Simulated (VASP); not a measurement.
# Ba: surface energy and work function by face, part 5 of 6

How do surface energy, work function and relaxation of Ba depend on the face?

VASP 6.6.1; PBE; plane waves and PAW (Ba_sv).

So far. Step 5 (Vacuum level and density of states, 7 atoms, face …): The vacuum level lies 2.37 eV above the Fermi level at the upper face; both faces agree, as the slab has next to no dipole. Step 6 (Relaxing the slab, 9 atoms, face Ba(100)): The run ended after 4 ionic steps, 0.010 eV below its first step, once the forces on the free atoms met EDIFFG = -0.03.

### Step 7. Vacuum level and density of states, 9 atoms, face Ba(100)

Contents of INCAR:

```
SYSTEM = Ba
PREC = Normal
ENCUT = 320
EDIFF = 1E-06
NELM = 120
ISMEAR = 1
SIGMA = 0.15
LREAL = .FALSE.
ALGO = Fast
GGA = PE
NBANDS = 55
LORBIT = 11
LWAVE = .FALSE.
LCHARG = .TRUE.
KPAR = 4
LASPH = .TRUE.
IDIPOL = 3
LDIPOL = .TRUE.
DIPOL = 0.5 0.5 0.5
LVHAR = .TRUE.
LVACPOTAV = .TRUE.
NEDOS = 1500
```

Contents of POSCAR:

```
Ba
1.0
    5.0230657666      0.0000000000      0.0000000000
    0.0000000000      5.0230657666      0.0000000000
    0.0000000000      0.0000000000     35.0922630664
Ba
9
Direct
    0.0000000000      0.0000000000      0.2130678528
    0.5000000000      0.5000000000      0.2865486107
    0.0000000000      0.0000000000      0.3558226087
    0.5000000000      0.5000000000      0.4286698805
    0.0000000000      0.0000000000      0.5000000000
    0.5000000000      0.5000000000      0.5713301195
    0.0000000000      0.0000000000      0.6441773913
    0.5000000000      0.5000000000      0.7134513893
    0.0000000000      0.0000000000      0.7869321472
```

Contents of KPOINTS:

```
Automatic mesh
0
Gamma
6 6 1
0 0 0
```

PAW data sets: Ba_sv (PBE family, release 64).

Command:

```bash
$ mpirun -np 4 vasp_std
```

The program printed:

```text
[... set-up lines as in an earlier step ...]
 entering main loop
       N       E                     dE             d eps       ncg     rms          rms(c)
DAV:   1     0.743442700294E+03    0.74344E+03   -0.27513E+04  1244   0.868E+02
DAV:   2     0.714187722445E+02   -0.67202E+03   -0.66466E+03  1478   0.241E+02
DAV:   3    -0.127270728810E+02   -0.84146E+02   -0.82986E+02  1665   0.842E+01
DAV:   4    -0.175262557543E+02   -0.47992E+01   -0.47670E+01  1656   0.186E+01
DAV:   5    -0.177321357360E+02   -0.20588E+00   -0.20361E+00  1752   0.349E+00    0.539E+00
RMM:   6    -0.208402239220E+02   -0.31081E+01   -0.21463E+01  1480   0.444E+00    0.584E+00
RMM:   7    -0.162224128721E+02    0.46178E+01   -0.25756E+00  1467   0.278E+00    0.274E+00
RMM:   8    -0.160681507239E+02    0.15426E+00   -0.15283E+00  1496   0.187E+00    0.134E+00
RMM:   9    -0.161016205066E+02   -0.33470E-01   -0.11297E+00  1573   0.120E+00    0.459E-01
RMM:  10    -0.161142194060E+02   -0.12599E-01   -0.30366E-01  1559   0.658E-01    0.245E-01
RMM:  11    -0.161221576734E+02   -0.79383E-02   -0.13412E-01  1549   0.412E-01    0.210E-01
RMM:  12    -0.161298101650E+02   -0.76525E-02   -0.81877E-02  1544   0.241E-01    0.950E-02
RMM:  13    -0.161346459275E+02   -0.48358E-02   -0.44953E-02  1557   0.172E-01    0.589E-02
RMM:  14    -0.161382036618E+02   -0.35577E-02   -0.33587E-02  1610   0.116E-01    0.355E-02
RMM:  15    -0.161401547959E+02   -0.19511E-02   -0.19669E-02  1533   0.827E-02    0.196E-02
RMM:  16    -0.161414260895E+02   -0.12713E-02   -0.15018E-02  1589   0.625E-02    0.116E-02
RMM:  17    -0.161424983259E+02   -0.10722E-02   -0.10266E-02  1466   0.443E-02    0.105E-02
RMM:  18    -0.161433698192E+02   -0.87149E-03   -0.74505E-03  1359   0.359E-02    0.691E-03
RMM:  19    -0.161441082139E+02   -0.73839E-03   -0.57373E-03  1218   0.276E-02    0.646E-03
RMM:  20    -0.161445776404E+02   -0.46943E-03   -0.41598E-03  1269   0.249E-02    0.370E-03
RMM:  21    -0.161449508184E+02   -0.37318E-03   -0.34091E-03  1184   0.186E-02    0.391E-03
RMM:  22    -0.161452070569E+02   -0.25624E-03   -0.25219E-03  1160   0.154E-02    0.402E-03
RMM:  23    -0.161454179909E+02   -0.21093E-03   -0.21284E-03   918   0.117E-02    0.696E-03
RMM:  24    -0.161455805288E+02   -0.16254E-03   -0.16500E-03   862   0.963E-03    0.778E-03
RMM:  25    -0.161457173542E+02   -0.13683E-03   -0.14000E-03   903   0.822E-03    0.881E-03
RMM:  26    -0.161458269936E+02   -0.10964E-03   -0.11259E-03   823   0.704E-03    0.986E-03
RMM:  27    -0.161459217172E+02   -0.94724E-04   -0.96383E-04   735   0.594E-03    0.111E-02
RMM:  28    -0.161460018825E+02   -0.80165E-04   -0.80025E-04   616   0.505E-03    0.126E-02
RMM:  29    -0.161460679664E+02   -0.66084E-04   -0.68472E-04   679   0.462E-03    0.133E-02
RMM:  30    -0.161461249244E+02   -0.56958E-04   -0.58228E-04   645   0.416E-03    0.142E-02
[...]
RMM:  37    -0.161463815057E+02   -0.22249E-04   -0.22559E-04   495   0.230E-03    0.216E-02
RMM:  38    -0.161464020349E+02   -0.20529E-04   -0.20497E-04   491   0.218E-03    0.221E-02
RMM:  39    -0.161464196734E+02   -0.17638E-04   -0.17670E-04   482   0.206E-03    0.226E-02
RMM:  40    -0.161464349964E+02   -0.15323E-04   -0.16053E-04   456   0.189E-03    0.230E-02
RMM:  41    -0.161464484175E+02   -0.13421E-04   -0.13865E-04   456   0.177E-03    0.234E-02
RMM:  42    -0.161464609251E+02   -0.12508E-04   -0.12659E-04   450   0.168E-03    0.238E-02
RMM:  43    -0.161464721046E+02   -0.11179E-04   -0.10984E-04   451   0.162E-03    0.242E-02
RMM:  44    -0.161464820879E+02   -0.99834E-05   -0.10010E-04   444   0.154E-03    0.245E-02
RMM:  45    -0.161464905007E+02   -0.84128E-05   -0.86909E-05   444   0.147E-03    0.248E-02
RMM:  46    -0.161464984793E+02   -0.79785E-05   -0.79084E-05   436   0.141E-03    0.251E-02
RMM:  47    -0.161465052558E+02   -0.67766E-05   -0.68646E-05   440   0.136E-03    0.253E-02
RMM:  48    -0.161465114899E+02   -0.62340E-05   -0.62264E-05   434   0.131E-03    0.256E-02
WARNING in EDDRMM: call to ZHEGV failed, returncode =   8  4     44
RMM:  49    -0.161465166077E+02   -0.51178E-05   -0.53871E-05   433   0.126E-03    0.257E-02
RMM:  50    -0.161465211136E+02   -0.45059E-05   -0.48634E-05   441   0.125E-03    0.258E-02
RMM:  51    -0.161465162252E+02    0.48884E-05   -0.40851E-05   624   0.174E-03    0.250E-02
WARNING in EDDRMM: call to ZHEGV failed, returncode =   8  4     49
RMM:  52    -0.161465251200E+02   -0.88948E-05   -0.37359E-05   493   0.128E-03    0.256E-02
RMM:  53    -0.161465160143E+02    0.91057E-05   -0.30802E-05   754   0.185E-03    0.245E-02
RMM:  54    -0.161465056179E+02    0.10396E-04   -0.31112E-05   955   0.252E-03    0.231E-02
RMM:  55    -0.161465056121E+02    0.57835E-08   -0.22527E-05   647   0.163E-03    0.229E-02
RMM:  56    -0.161465240338E+02   -0.18422E-04   -0.21159E-05   798   0.209E-03    0.245E-02
RMM:  57    -0.161465033879E+02    0.20646E-04   -0.17418E-05   924   0.285E-03    0.223E-02
RMM:  58    -0.161465020106E+02    0.13773E-05   -0.14405E-05   654   0.174E-03    0.221E-02
RMM:  59    -0.161465023496E+02   -0.33898E-06   -0.89396E-06   551   0.145E-03
 [... a notice as in an earlier step ...]

   1 F= -.16146502E+02 E0= -.16150914E+02  d E =0.132358E-01
```

Run time: 1.9 min. Hardware: 4 MPI ranks of AMD EPYC 9R45, shared host; peak memory 1.6 GiB; 6.9 min of CPU time.

Parts of OUTCAR (step 7):

```text
   NELECT =      90.0000    total number of electrons

 E-fermi :   0.2980

 k-point     1 :       0.0000    0.0000    0.0000
  band No.  band energies     occupation
    ...
     44      -0.1868      2.00005
     45      -0.0630      2.00348
     46      -0.0560      2.00423
     47      -0.0544      2.00442
     48       0.1778      1.98067
     49       0.5315     -0.05017
     50       0.9355     -0.00000
     51       1.4638     -0.00000
     52       2.0025     -0.00000
     53       2.0559     -0.00000
    ...

  Total       -1.0612884     -1.0612884      0.0044218      0.0000000      0.0000000      0.0000000
  in kB       -1.9204142     -1.9204142      0.0080013      0.0000000      0.0000000      0.0000000
  external PRESSURE =      -1.2776090 kB  Pullay stress =       0.0000000 kB

 POSITION                                       TOTAL-FORCE (eV/Angst)
 -----------------------------------------------------------------------------------
      0.00000      0.00000      7.47703         0.000000      0.000000     -0.012586
      2.51153      2.51153     10.05564        -0.000000      0.000000      0.013748
      0.00000      0.00000     12.48662        -0.000000     -0.000000     -0.011713
      2.51153      2.51153     15.04300        -0.000000      0.000000     -0.017319
      0.00000      0.00000     17.54613        -0.000000      0.000000      0.000000
      2.51153      2.51153     20.04927         0.000000     -0.000000      0.017319
      0.00000      0.00000     22.60564        -0.000000      0.000000      0.011713
      2.51153      2.51153     25.03662        -0.000000      0.000000     -0.013748
      0.00000      0.00000     27.61523         0.000000      0.000000      0.012586
 -----------------------------------------------------------------------------------
    total drift:                                0.000000     -0.000000      0.000000

  FREE ENERGIE OF THE ION-ELECTRON SYSTEM (eV)
  ---------------------------------------------------
  free  energy   TOTEN  =       -16.1465023496 eV

  energy  without entropy=      -16.1597381597  energy(sigma->0) =      -16.15091429

 vacuum level on the upper side and lower side of the slab         2.608         2.608

[... 8 parts as in an earlier step ...]

[... 10 further parts left out ...]
```

This step gave:

```
electronic cycles                          : 59
Fermi energy                               : 0.298 eV
vacuum levels                              : 2.608, 2.608 eV
work functions of the upper and lower face : 2.31, 2.31 eV
```

The planar average of the electrostatic potential oscillates, so the rows of the table below give means over windows of 2.52 Å about each position, cut where the curve ends. Its maxima inside the range that stand out by 2 % of the span (Å: eV): 8.8: -0.410, 11.3: -0.833, 13.7: -0.407, 16.3: -0.599, 18.8: -0.599, 21.4: -0.407, 23.8: -0.833, 26.3: -0.410. Its minima: 7.5: -3.12, 10.1: -2.58, 12.5: -2.73, 15.0: -2.73, 17.5: -2.70, 20.1: -2.73, 22.6: -2.73, 25.0: -2.58, 27.6: -3.12.

Zero at the Fermi level. Planar average of the electrostatic potential against height; means over each step:

| height (Å) | planar average of the electrostatic potential (eV) |
| --- | --- |
| 1.26 | 2.32 |
| 3.78 | 2.25 |
| 6.30 | -0.224 |
| 8.82 | -1.58 |
| 11.34 | -1.77 |
| 13.86 | -1.53 |
| 16.38 | -1.65 |
| 18.90 | -1.65 |
| 21.42 | -1.53 |
| 23.94 | -1.76 |
| 26.46 | -1.62 |
| 28.98 | 0.161 |
| 31.50 | 2.27 |
| 34.02 | 2.32 |

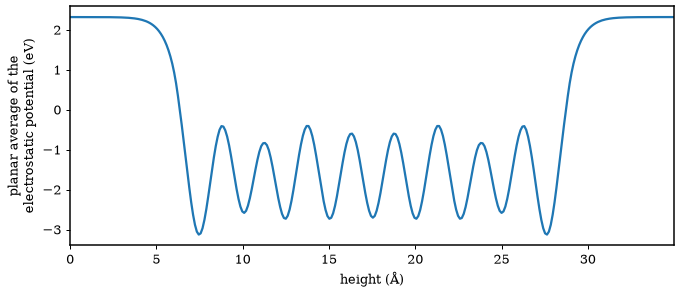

Planar average of the electrostatic potential against height.

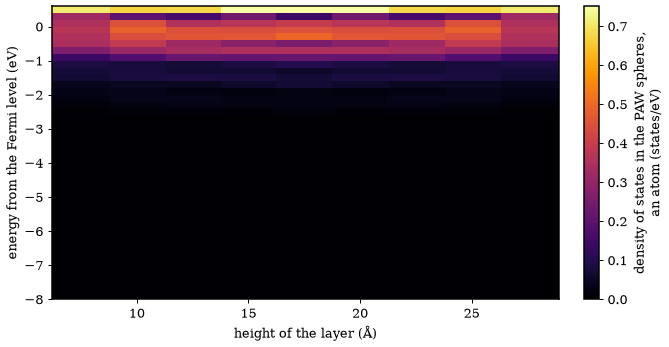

Density of states in the PAW spheres, an atom over height of the layer and energy from the Fermi level.

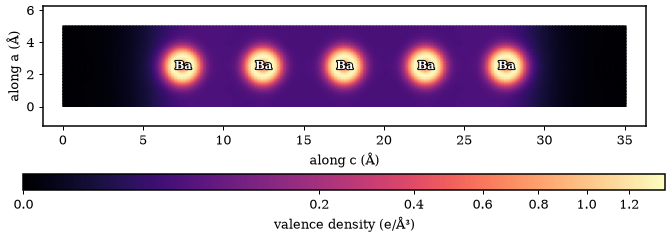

Valence density in the ca plane at fractional y = 0.000, with atoms of Ba within 0.2 Å of it. It is the smooth field of the valence electrons, not physical close to the nuclei. The map starts off the cell's origin, so that atoms lie inside it. The colour scale is stretched toward low values.

The map of layer states is cut here 0.5 eV above the Fermi level, so it leaves out the states above that.

The vacuum level lies 2.31 eV above the Fermi level at the upper face; both faces agree, as the slab has next to no dipole.

The program warns that it found no field-free vacuum at its default tolerance, so these levels carry more doubt.

On this mesh the fine structure of the density of states is sampling noise, and high empty states may be cut by the number of bands.

### Step 8. Surface relaxation, 11 atoms, face Ba(111)

System of this step: Ba(111). The cell holds 11 atoms: 11 Ba. Cell: a = 7.104 Å, b = 7.104 Å, c = 29.500 Å, α = 90.0°, β = 90.0°, γ = 60.0°. It derives from Ba. 11 layers of bcc Ba, cut at this functional's lattice. Vacuum lies along c.

Contents of INCAR:

```
SYSTEM = Ba
PREC = Normal
ENCUT = 320
EDIFF = 1E-05
NELM = 120
ISMEAR = 1
SIGMA = 0.15
LREAL = .FALSE.
ALGO = Fast
GGA = PE
NBANDS = 68
LORBIT = 11
LWAVE = .FALSE.
LCHARG = .FALSE.
KPAR = 4
LASPH = .TRUE.
IBRION = 2
NSW = 40
ISIF = 2
EDIFFG = -0.03
POTIM = 0.4
MAXMIX = 40
```

Contents of POSCAR:

```
Ba
1.0
    7.1036877318      0.0000000000      0.0000000000
    3.5518438659      6.1519740363      0.0000000000
    0.0000000000      0.0000000000     29.5003418625
Ba
11
Direct
    0.6666666700      0.6666666700      0.2542343400
    0.0000000000      0.0000000000      0.3033874700
    0.3333333300      0.3333333300      0.3525406100
    0.6666666700      0.6666666700      0.4016937400
    0.0000000000      0.0000000000      0.4508468700
    0.3333333300      0.3333333300      0.5000000000
    0.6666666700      0.6666666700      0.5491531300
    0.0000000000      0.0000000000      0.5983062600
    0.3333333300      0.3333333300      0.6474593900
    0.6666666700      0.6666666700      0.6966125300
    0.0000000000      0.0000000000      0.7457656600
```

KPOINTS is that of step 7.

Command:

```bash
$ mpirun -np 4 vasp_std
```

The program printed:

```text
[banner, memory and clock lines left out]
running    4 mpi-ranks, on    1 nodes
[...]
LDA part: xc-table for (Slater+PW92), standard interpolation
 POSCAR, INCAR and KPOINTS ok, starting setup
[...]
entering main loop
       N       E                     dE             d eps       ncg     rms          rms(c)
DAV:   1     0.938706722844E+03    0.93871E+03   -0.32872E+04  1088   0.839E+02
DAV:   2     0.103153255755E+03   -0.83555E+03   -0.82387E+03  1252   0.237E+02
DAV:   3    -0.155218080946E+02   -0.11868E+03   -0.11733E+03  1352   0.874E+01
DAV:   4    -0.215309115098E+02   -0.60091E+01   -0.59141E+01  1416   0.191E+01
[...]
RMM:  20    -0.187586663876E+02   -0.23868E-03   -0.17362E-03   756   0.192E-02    0.257E-03
RMM:  21    -0.187588236908E+02   -0.15730E-03   -0.11289E-03   660   0.142E-02    0.242E-03
RMM:  22    -0.187589160284E+02   -0.92338E-04   -0.75923E-04   651   0.118E-02    0.120E-03
WARNING in EDDRMM: call to ZHEGV failed, returncode =   8  4     50
RMM:  23    -0.187589657696E+02   -0.49741E-04   -0.48146E-04   497   0.914E-03    0.121E-03
RMM:  24    -0.187590026568E+02   -0.36887E-04   -0.36725E-04   447   0.774E-03    0.108E-03
RMM:  25    -0.187590251942E+02   -0.22537E-04   -0.23177E-04   476   0.691E-03    0.107E-03
RMM:  26    -0.187590403103E+02   -0.15116E-04   -0.15809E-04   439   0.605E-03    0.730E-04
RMM:  27    -0.187590513358E+02   -0.11025E-04   -0.11512E-04   409   0.555E-03    0.279E-04
RMM:  28    -0.187590578049E+02   -0.64691E-05   -0.66210E-05   362   0.487E-03
   1 F= -.18759058E+02 E0= -.18765691E+02  d E =-.187591E+02
[... from here on, the cycles between the ionic steps are left out ...]
   2 F= -.18767386E+02 E0= -.18774165E+02  d E =-.832788E-02
   3 F= -.18790208E+02 E0= -.18797048E+02  d E =-.311504E-01
   4 F= -.18825438E+02 E0= -.18832477E+02  d E =-.663806E-01
   5 F= -.18852493E+02 E0= -.18859499E+02  d E =-.934353E-01
   6 F= -.18859280E+02 E0= -.18866093E+02  d E =-.678705E-02
   7 F= -.18864972E+02 E0= -.18871370E+02  d E =-.124792E-01
[...]
reached required accuracy - stopping structural energy minimisation
```

It took 5.2 min on 4 MPI ranks; peak memory 2.1 GiB.

Parts of OUTCAR (step 8):

```text
  Total       -0.6699097     -0.6699097     -0.3994043      0.0000000      0.0000000      0.0000000
  in kB       -0.8325330     -0.8325330     -0.4963613      0.0000000      0.0000000      0.0000000
  external PRESSURE =      -0.7204758 kB  Pullay stress =       0.0000000 kB

 POSITION                                       TOTAL-FORCE (eV/Angst)
 -----------------------------------------------------------------------------------
      7.10369      4.10132      7.48057         0.000000     -0.000000      0.003567
      0.00000      0.00000      9.20916         0.000000     -0.000000      0.013379
      3.55184      2.05066     10.22812         0.000000     -0.000000      0.025372
      7.10369      4.10132     11.77204         0.000000      0.000000     -0.009796
      0.00000      0.00000     13.39460        -0.000000     -0.000000      0.003392
      3.55184      2.05066     14.75017         0.000000     -0.000000      0.000000
      7.10369      4.10132     16.10574         0.000000      0.000000     -0.003392
      0.00000      0.00000     17.72830        -0.000000     -0.000000      0.009796
      3.55184      2.05066     19.27223        -0.000000      0.000000     -0.025372
      7.10369      4.10132     20.29119        -0.000000      0.000000     -0.013379
      0.00000      0.00000     22.01977        -0.000000      0.000000     -0.003567
 -----------------------------------------------------------------------------------
    total drift:                               -0.000025     -0.000015     -0.000078

  FREE ENERGIE OF THE ION-ELECTRON SYSTEM (eV)
  ---------------------------------------------------
  free  energy   TOTEN  =       -18.8649722905 eV

  energy  without entropy=      -18.8841648980  energy(sigma->0) =      -18.87136983

[... 1 part as in an earlier step ...]

[... 3 further parts left out ...]
[key lines of the parts left out:]
E-fermi :  -0.0837
```

The run keeps the 12 symmetry operations of its start, so it cannot find a distortion of lower symmetry.

Step by step:

| step | energy less that of the first step (eV) | largest force (eV/Å) |
| --- | --- | --- |
| 1 | 0.0000 | 0.2582 |
| 2 | -0.0083 | 0.2543 |
| 3 | -0.0312 | 0.2226 |
| 4 | -0.0664 | 0.1553 |
| 5 | -0.0934 | 0.1239 |
| 6 | -0.1002 | 0.0881 |
| 7 | -0.1059 | 0.0254 |

The atoms that moved most (Å):

| atom | dx | dy | dz | length |
| --- | --- | --- | --- | --- |
| Ba2 | 0.000 | 0.000 | 0.259 | 0.259 |
| Ba10 | 0.000 | 0.000 | -0.259 | 0.259 |
| Ba9 | 0.000 | 0.000 | 0.172 | 0.172 |
| Ba3 | 0.000 | 0.000 | -0.172 | 0.172 |
| Ba7 | 0.000 | 0.000 | -0.094 | 0.094 |
| Ba5 | 0.000 | 0.000 | 0.094 | 0.094 |
| Ba4 | 0.000 | 0.000 | -0.078 | 0.078 |
| Ba8 | 0.000 | 0.000 | 0.078 | 0.078 |

The relaxed structure:

```
Ba
1.0
     7.10369    0.00000    0.00000
     3.55184    6.15197    0.00000
     0.00000    0.00000   29.50034
Ba
11
Cartesian
  7.1037 4.1013 7.4806
  0.0000 0.0000 9.2092
  3.5518 2.0507 10.2281
  7.1037 4.1013 11.7720
  0.0000 0.0000 13.3946
  3.5518 2.0507 14.7502
  7.1037 4.1013 16.1057
  0.0000 0.0000 17.7283
  3.5518 2.0507 19.2722
  7.1037 4.1013 20.2912
  0.0000 0.0000 22.0198
```

The run ended after 7 ionic steps, 0.106 eV below its first step, once the forces on the free atoms met EDIFFG = -0.03.

(Continued in part 6 of 6.)

[Lines on the potential files, build, host, timing and source positions are cut from VASP's logs without a mark.]

[Logs are printed without paths, hosts, clocks, repeated set-up lines and the standing remarks that a program may print on its own settings, such as how far it seeks lower states.]

[Hosts, paths, dates, database ids (printed as entryN), source tags and the programs' standing remarks are cut or masked in the printed files.]

[Runs that stopped without an error message from VASP are left out.]

[In band tables of VASP the shares of atoms and orbitals are scaled to a sum of 1 inside the atoms' spheres.]
